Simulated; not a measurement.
# ScH2: candidate structures, part 4 of 4

2 trial structures of ScH2 are relaxed, then compared.

DFT PBE, scalar-relativistic, plane waves, PAW. The steps go on from the part before.

**7. Relaxing cell and atoms (candidate B)**

input.yaml

```yaml
crystal:
  lattice:
    - [3.2706205289, 0.0, 0.0]
    - [0.0, 3.2706205289, 0.0]
    - [0.0, 0.0, 2.7962835686]
  atoms:
    - { symbol: Sc, position: [0.0, 0.0, 0.5] }
    - { symbol: H, position: [0.5, 0.0, 0.0] }
    - { symbol: H, position: [0.0, 0.5, 0.0] }
basis:
  ecutwfc: 420
kpoints:
  mp_grid: { grid: [14, 14, 16] }
hamiltonian:
  xc: pbe
scf:
  occupations: { method: gaussian, width: 0.1 }
output:
  forces: true
  stress: true
  eigenvalues: true
relax:
  adjacent_minimum: "off"
  f_tol: 0.01
  max_steps: 80
  cell: { stress_tol: 0.05 }
```

Launch:

```sh
dft run input.yaml --threads 1 --pin off --max-ram 2560MiB --backend cpu --events-out ev --progress --plain --runs-dir out
```

Log:

```text
Warning: RAYON_NUM_THREADS=1 ignored (pool sized by the plan → 1); use --threads N
Engine: dft, aarch64-unknown-linux-gnu
Pseudopotentials: kind: paw
Pseudopotential: Sc, paw, valence charge 11, recommended cutoff 420 eV (normal), Sc.paw
Pseudopotential: H, paw, valence charge 1, recommended cutoff 420 eV (normal), H.paw
Functional definition: PBE
  parameter kappa = 0.804
  parameter beta = 0.06672455060314922
  exchange = pbe_x(kappa = kappa, mu = beta*pi^2/3)
  correlation = pbe_c(beta = beta)
Crystal: 3 atoms, lattice volume = 29.912 Å³
Basis set: ecut = 420 eV, 569 PW (Γ), exchange–correlation on 48×48×40 points (8 copies of the dense FFT grid, shifted against one another)
Bands: 11, of which v1, the nominal top of the filled ones, is band 7 counted from 1 (6 counted from 0)
Symmetry: 16 space group operations
Space group: P4/mmm (ITA 123), of the structure as read, at distance tolerance 3.1e-5 Å
k-points: 324 of 3136
Non-local potential: Sc, projectors of the file, l = 0: 3, l = 1: 2, l = 2: 3, l = 3: 1
Non-local potential: H, projectors of the file, l = 0: 2, l = 1: 1
PAW form: soft (Blöchl's): semilocal exchange-correlation on the pseudo side does not see the compensation charge
PAW one-centre angular grid: Sc, 590 points (default); XC on 64 Gauss nodes
PAW one-centre angular grid: H, 110 points (default); XC on 64 Gauss nodes
Initial density: superposition of atomic densities (neutral atoms: chi_scale 0, normalization atom), corrected by the library's trained network
Initial wavefunctions: pseudopotential atomic-orbital guess
Functional: x = pbe(κ = 0.804, μ = 0.2195149727645171), c = pbe(β = 0.06672455060314922)
SCF iter   1: F=—  HF=-2168.427024 eV  |F-HF|=—  |Δ(HF+E_count)|=         —  Δρ=4.24e-3  dr2=5.39e-3  ethr=1.77e-3  ⟨swp⟩=4.0  Hψ=18303  notcnv=0
preconditioner: auto → none  [metal: Δε(μ)=0.007 eV  Ē_g=6.515 eV  σ=0.100 eV  W_gap=0.04  n_scr=6 (ndim 8)  ℏωp=15.2 eV  f_vac=0.000  D(μ)=1.35/eV (n_scr^D=10)  sad-step TF]
SCF iter   2: F=—  HF=-2168.426282 eV  |F-HF|=—  |Δ(HF+E_count)|=   7.42e-4  Δρ=2.55e-3  dr2=2.05e-3  ethr=4.15e-5  ⟨swp⟩=1.0  Hψ=6156  notcnv=0
SCF iter   3: F=—  HF=-2168.426244 eV  |F-HF|=—  |Δ(HF+E_count)|=   3.77e-5  Δρ=5.36e-4  dr2=1.03e-4  ethr=1.58e-5  ⟨swp⟩=2.2  Hψ=4673  notcnv=0
SCF iter   4: F=—  HF=-2168.426215 eV  |F-HF|=—  |Δ(HF+E_count)|=   2.93e-5  Δρ=1.99e-4  dr2=8.32e-6  ethr=7.91e-7  ⟨swp⟩=2.4  Hψ=5315  notcnv=0
SCF iter   5: F=—  HF=-2168.426194 eV  |F-HF|=—  |Δ(HF+E_count)|=   2.06e-5  Δρ=4.30e-5  dr2=4.43e-7  ethr=6.40e-8  ⟨swp⟩=2.6  Hψ=5152  notcnv=0
SCF iter   6: F=-2168.426194 eV  HF=-2168.426194 eV  |F-HF|=1.77e-10  |Δ(HF+E_count)|=   1.19e-7  Δρ=7.21e-6  dr2=1.31e-8  ethr=7.69e-10  ⟨swp⟩=5.4  Hψ=15521  notcnv=0
SCF 1 converged in 6 iterations: F = -2168.426194 eV  dr2 = 1.31e-8
relax step   1: F+E_penalty+E_count = -2168.42619405 eV  Δ(F+E_penalty+E_count) = +0.000e0 eV  max|allowed force component| = 3.040e-31 eV/Å  Δτ_max = 0.0000 Å  P = -0.253 GPa  Ω = 29.912 Å³  (6 SCF iters, dr2 threshold 1.00e-7 eV, accepted)
Crystal: 3 atoms, lattice volume = 30.043 Å³
Basis set: ecut = 420 eV, 585 PW (Γ), exchange–correlation on 48×48×40 points (8 copies of the dense FFT grid, shifted against one another)
Initial density: handed on by an earlier stage of this run
Initial wavefunctions: those handed on with the density
iter 1 solved again at ethr=3.45e-5 eV; its pass at ethr=3.10e-3 eV (dr2=4.48e-3 eV) is discarded
SCF iter   1: F=—  HF=-2168.430744 eV  |F-HF|=—  |Δ(HF+E_count)|=         —  Δρ=3.44e-3  dr2=4.72e-3  ethr=3.45e-5  ⟨swp⟩=1.0  Hψ=22801  notcnv=0
preconditioner: auto → none  [metal: Δε(μ)=0.016 eV  Ē_g=6.562 eV  σ=0.100 eV  W_gap=0.09  n_scr=6 (ndim 8)  ℏωp=15.1 eV  f_vac=0.000  D(μ)=0.94/eV (n_scr^D=6)]
SCF iter   2: F=—  HF=-2168.429609 eV  |F-HF|=—  |Δ(HF+E_count)|=   1.14e-3  Δρ=1.24e-3  dr2=3.25e-4  ethr=3.45e-5  ⟨swp⟩=2.1  Hψ=4217  notcnv=0
SCF iter   3: F=—  HF=-2168.429570 eV  |F-HF|=—  |Δ(HF+E_count)|=   3.90e-5  Δρ=5.01e-4  dr2=5.72e-5  ethr=2.50e-6  ⟨swp⟩=2.2  Hψ=5295  notcnv=0
SCF iter   4: F=—  HF=-2168.429541 eV  |F-HF|=—  |Δ(HF+E_count)|=   2.88e-5  Δρ=1.62e-4  dr2=2.54e-6  ethr=4.40e-7  ⟨swp⟩=2.5  Hψ=4960  notcnv=0
SCF iter   5: F=-2168.429543 eV  HF=-2168.429543 eV  |F-HF|=1.34e-8  |Δ(HF+E_count)|=   1.76e-6  Δρ=1.09e-5  dr2=1.80e-8  ethr=2.31e-9  ⟨swp⟩=5.0  Hψ=15536  notcnv=0
SCF 2 converged in 5 iterations: F = -2168.429543 eV  dr2 = 1.80e-8
relax step   2: F+E_penalty+E_count = -2168.42954290 eV  Δ(F+E_penalty+E_count) = -3.349e-3 eV  max|allowed force component| = 6.903e-31 eV/Å  Δτ_max = 0.0000 Å  P = +0.053 GPa  Ω = 30.043 Å³  energy of the carried Pulay correction = -1.285e-4 eV  (5 SCF iters, dr2 threshold 3.00e-7 eV, accepted)
Crystal: 3 atoms, lattice volume = 30.013 Å³
iter 1 solved again at ethr=1.08e-6 eV; its pass at ethr=3.10e-3 eV (dr2=1.40e-4 eV) is discarded
SCF iter   1: F=—  HF=-2168.429823 eV  |F-HF|=—  |Δ(HF+E_count)|=         —  Δρ=6.68e-4  dr2=1.75e-4  ethr=1.08e-6  ⟨swp⟩=2.0  Hψ=22454  notcnv=0
preconditioner: auto → none  [metal: Δε(μ)=0.016 eV  Ē_g=6.568 eV  σ=0.100 eV  W_gap=0.09  n_scr=6 (ndim 8)  ℏωp=15.2 eV  f_vac=0.000  D(μ)=1.11/eV (n_scr^D=6)]
SCF iter   2: F=—  HF=-2168.429759 eV  |F-HF|=—  |Δ(HF+E_count)|=   6.38e-5  Δρ=2.36e-4  dr2=1.14e-5  ethr=1.08e-6  ⟨swp⟩=2.5  Hψ=5034  notcnv=0
SCF iter   3: F=—  HF=-2168.429758 eV  |F-HF|=—  |Δ(HF+E_count)|=   1.23e-6  Δρ=9.90e-5  dr2=2.11e-6  ethr=8.76e-8  ⟨swp⟩=2.3  Hψ=5321  notcnv=0
SCF iter   4: F=-2168.429758 eV  HF=-2168.429758 eV  |F-HF|=6.63e-8  |Δ(HF+E_count)|=   1.36e-7  Δρ=3.28e-5  dr2=1.06e-7  ethr=2.31e-9  ⟨swp⟩=2.3  Hψ=11810  notcnv=0
SCF 3 converged in 4 iterations: F = -2168.429758 eV  dr2 = 1.06e-7
relax step   3: F+E_penalty+E_count = -2168.42975761 eV  Δ(F+E_penalty+E_count) = -2.147e-4 eV  max|allowed force component| = 9.327e-31 eV/Å  Δτ_max = 0.0000 Å  P = -0.007 GPa  Ω = 30.013 Å³  energy of the carried Pulay correction = -9.997e-5 eV  (4 SCF iters, dr2 threshold 3.00e-7 eV, accepted)
Crystal: 3 atoms, lattice volume = 30.018 Å³
iter 1 solved again at ethr=1.77e-8 eV; its pass at ethr=3.10e-3 eV (dr2=2.30e-6 eV) is discarded
SCF iter   1: F=—  HF=-2168.429781 eV  |F-HF|=—  |Δ(HF+E_count)|=         —  Δρ=7.94e-5  dr2=2.93e-6  ethr=1.77e-8  ⟨swp⟩=2.0  Hψ=21844  notcnv=0
preconditioner: auto → none  [metal: Δε(μ)=0.007 eV  Ē_g=6.567 eV  σ=0.100 eV  W_gap=0.04  n_scr=6 (ndim 8)  ℏωp=15.2 eV  f_vac=0.000  D(μ)=1.08/eV (n_scr^D=6)]
SCF iter   2: F=—  HF=-2168.429757 eV  |F-HF|=—  |Δ(HF+E_count)|=   2.38e-5  Δρ=2.25e-5  dr2=1.51e-7  ethr=1.77e-8  ⟨swp⟩=2.6  Hψ=5236  notcnv=0
SCF iter   3: F=—  HF=-2168.429757 eV  |F-HF|=—  |Δ(HF+E_count)|=   5.03e-8  Δρ=7.09e-6  dr2=1.80e-8  ethr=9.58e-11  ⟨swp⟩=5.1  Hψ=16633  notcnv=0
SCF iter   4: F=-2168.429757 eV  HF=-2168.429757 eV  |F-HF|=5.73e-11  |Δ(HF+E_count)|=   4.79e-9  Δρ=1.99e-6  dr2=3.35e-10  ethr=9.58e-11  ⟨swp⟩=4.0  Hψ=9735  notcnv=0
SCF 4 converged in 4 iterations: F = -2168.429757 eV  dr2 = 3.35e-10
relax step   4: F+E_penalty+E_count = -2168.42975740 eV  Δ(F+E_penalty+E_count) = +2.112e-7 eV  max|allowed force component| = 2.161e-29 eV/Å  Δτ_max = 0.0000 Å  P = -0.001 GPa  Ω = 30.018 Å³  energy of the carried Pulay correction = -1.044e-4 eV  (4 SCF iters, dr2 threshold 1.25e-8 eV, accepted)
Initial wavefunctions: pseudopotential atomic-orbital guess (no wavefunctions were taken with the density)
iter 1 solved again at ethr=6.29e-9 eV; its pass at ethr=3.10e-3 eV (dr2=8.18e-7 eV) is discarded
SCF iter   1: F=—  HF=-2168.429900 eV  |F-HF|=—  |Δ(HF+E_count)|=         —  Δρ=7.54e-5  dr2=9.06e-8  ethr=6.29e-9  ⟨swp⟩=3.0  Hψ=28143  notcnv=0
preconditioner: auto → none  [metal: Δε(μ)=0.009 eV  Ē_g=6.567 eV  σ=0.100 eV  W_gap=0.05  n_scr=6 (ndim 8)  ℏωp=15.2 eV  f_vac=0.000  D(μ)=1.08/eV (n_scr^D=6)]
SCF iter   2: F=—  HF=-2168.429886 eV  |F-HF|=—  |Δ(HF+E_count)|=   1.48e-5  Δρ=3.78e-5  dr2=2.24e-8  ethr=6.97e-10  ⟨swp⟩=2.0  Hψ=4267  notcnv=0
SCF iter   3: F=—  HF=-2168.429888 eV  |F-HF|=—  |Δ(HF+E_count)|=   2.72e-6  Δρ=2.10e-6  dr2=1.35e-9  ethr=1.72e-10  ⟨swp⟩=2.0  Hψ=4420  notcnv=0
SCF iter   4: F=—  HF=-2168.429888 eV  |F-HF|=—  |Δ(HF+E_count)|=   1.15e-9  Δρ=5.74e-7  dr2=3.23e-11  ethr=1.04e-11  ⟨swp⟩=3.0  Hψ=5811  notcnv=0
SCF iter   5: F=-2168.429888 eV  HF=-2168.429888 eV  |F-HF|=4.55e-12  |Δ(HF+E_count)|=  1.08e-10  Δρ=9.59e-8  dr2=7.70e-13  ethr=1.00e-12  ⟨swp⟩=5.0  Hψ=11971  notcnv=0
SCF 5 converged in 5 iterations: F = -2168.429888 eV  dr2 = 7.70e-13
relax step   5: F+E_penalty+E_count = -2168.42988827 eV  Δ(F+E_penalty+E_count) = -1.309e-4 eV  max|allowed force component| = 2.261e-29 eV/Å  Δτ_max = 0.0000 Å  P = +0.001 GPa  Ω = 30.018 Å³  stress off target by 1.16e-2 GPa  SCF on the basis re-selected at this cell (its energy is not comparable with the rows above)  (5 SCF iters)
basis re-selected at this cell: Δ(F+E_penalty+E_count) = -1.309e-4 eV, ΔP = +0.002 GPa vs the last step (what re-selecting the basis moved, of the pressure what is left beyond the Pulay correction that the steps carried, after the strain that the cell walked since its last selection, with what the two solves' SCF thresholds leave and, on support functions, any second-order correction that the steps lacked; it is no measure of the basis error at this ecutwfc). This SCF's stress stands 1.16e-2 GPa from its target on what of the cell is left free (relax.cell.stress_tol is 5.00e-2 GPa) and its largest allowed force component is 2.26e-29 eV/Å (relax.f_tol is 1.00e-2 eV/Å): within both
SCF converged after 5 iterations
Free energy (F): -2168.429888 eV
Harris-Foulkes:  -2168.429888 eV  (|F-HF|=4.55e-12)
Internal energy: -2168.424483 eV  (E = F + TS)
E sigma→0 (E₀):  -2168.427186 eV
Entropy (-TS):   -0.005405 eV (-1.802 meV/atom)
Fermi energy:    8.411265 eV
--- Per-component energies (eV) ---
  E_band       = -180.170929
  E_kinetic    = 290.714058
  E_local      = -932.060205  (includes V_loc(G=0)·N_el)
  E_nonlocal   = 86.019442
  E_hartree    = 323.526560
  E_xc         = -123.522133
  E_vxc        = -154.057338  (∫ρ·V_xc dr)
  E_paw        = -956.801483  (= ΣΔE_a)
  E_vpaw       = -117.837568  (= ΣTr[D̂ρ^β])
  E_aug_tail   = -0.002457  (compensation charges beyond the density's cutoff)
  E_ewald      = -856.298266
  E_smearing   = -0.005405  (= −TS)
  E_closure    = 0.000000  (closes the sum)
  Σ components = -2168.429888   (vs F -2168.429888, Δ=0.00e0)
--- Forces (eV/Å), atoms counted from 1 ---
  atom   1  Sc     0.00000000     0.00000000     0.00000000
  atom   2  H     -0.00000000    -0.00000000    -0.00000000
  atom   3  H     -0.00000000    -0.00000000     0.00000000
  max |Σ_I F_I| component: 3.28e-29 eV/Å
--- Stress (GPa, compression-positive) ---
        0.007738       0.000000      -0.000000
        0.000000       0.007738      -0.000000
       -0.000000      -0.000000      -0.011580
  P = ⅓ Tr σ = 0.0013 GPa (0.013 kbar)
--- Band table (eV; the first three rows and the last of 324) ---
  k-point 0: bands = ["-41.3260", "-19.9179", "-19.9179", "-19.3801", "-0.2573", "4.5686", "7.7655", "11.1992", "12.1271", "12.1271", "14.6877"]
  k-point 1: bands = ["-41.3208", "-19.9138", "-19.9138", "-19.4199", "-0.1730", "4.6340", "7.8433", "11.2133", "11.9215", "11.9215", "14.5338"]
  k-point 2: bands = ["-41.3059", "-19.9020", "-19.9020", "-19.5321", "0.0742", "4.8306", "8.0512", "11.2538", "11.4279", "11.4279", "14.0890"]
  k-point 323: bands = ["-41.1520", "-20.2716", "-19.9754", "-19.9754", "3.4633", "3.4633", "8.8451", "12.0762", "13.1765", "14.0439", "14.4832"]
--- Relaxed structure (4 steps of the walk, 4 accepted, 1 SCFs on fresh bases) ---
  F+E_penalty+E_count = -2168.42988827 eV   max|allowed force component| = 2.261e-29 eV/Å   (the final SCF, on the basis selected at the relaxed cell)
  cell:  # Å, volume = 30.0180 Å³
    - [3.299421633631877, -4.4388608394222377e-35, 0.0]
    - [-4.4388608394222377e-35, 3.299421633631877, 0.0]
    - [0.0, 0.0, 2.7574373700666284]
  atoms:
    - { symbol: Sc, position: [-1.366544937733977e-36, 7.656185851527308e-38, 0.5000000000000001] }
    - { symbol: H, position: [0.5, -3.832585553158194e-37, 0.0] }
    - { symbol: H, position: [-1.1524712423841819e-36, 0.5, 0.0] }
```

Wall time 28 s (1 thread of Arm Neoverse V2, shared host); peak memory 0.4 GiB.

The steps of the relaxation:

| step | E - E(step 1) (eV/cell) | largest force component (eV/Å) | pressure (GPa) | volume (Å³) |
| --- | --- | --- | --- | --- |
| 1 | 0.0000 | 0.0000 | -0.25 | 29.91 |
| 2 | -0.0033 | 0.0000 | 0.05 | 30.04 |
| 3 | -0.0036 | 0.0000 | -0.01 | 30.01 |
| 4 | -0.0036 | 0.0000 | 0.00 | 30.02 |
| 5 | -0.0037 | 0.0000 | 0.00 | 30.02 |

Step 1 is the start. Step 5 repeats the geometry before it on a plane-wave basis chosen anew for that cell, so its energy need not be comparable with the rows above.

|  | before | after | change |
| --- | --- | --- | --- |
| a (Å) | 3.271 | 3.299 | +0.9 % |
| b (Å) | 3.271 | 3.299 | +0.9 % |
| c (Å) | 2.796 | 2.757 | -1.4 % |
| volume (Å³/atom) | 9.97 | 10.01 | +0.4 % |
| shortest distance (Å) | 2.152 | 2.150 | -0.1 % |
| space group (0.01 Å) | P4/mmm | P4/mmm | same |

The run keeps the 16 symmetry operations of the start, so it could not have lowered the symmetry.

**8. Results**

What follows sums up all 4 parts. Changes of volume or cell count from the first structure of part 1.

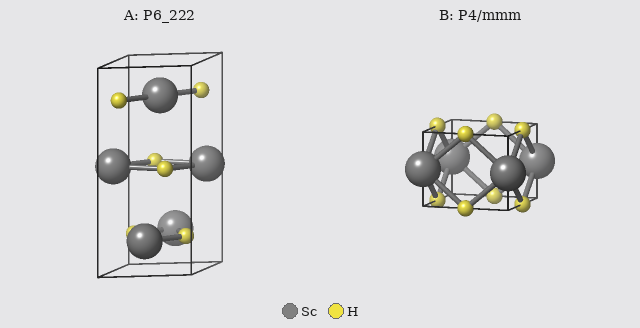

The relaxed structures, one cell each, at one scale.

Formation energies count from the elements, computed with the same settings in runs not shown here.

| candidate | start | space group at the end | atoms | volume (Å³/atom) | energy above the lowest (meV/atom) | gap on the mesh (eV) | formation energy (eV/atom) |
| --- | --- | --- | --- | --- | --- | --- | --- |
| A | CrSi2 type (P6_222, No. 180) | P6_222 | 9 | 9.16 | 0.0 | 0.00 | -0.326 |
| B | Cr2B type (I4/mcm, No. 140) | P4/mmm | 3 | 10.01 | 35.2 | 0.00 | -0.291 |

In words: A (P6_222) is lowest, 35 meV/atom under B. Other structures, not tried here, may lie lower. Candidate B ended in another space group than at the start: I4/mcm to P4/mmm. With -0.33 eV/atom the lowest lies under the elements, which doesn't yet make it stable against other compounds of them.
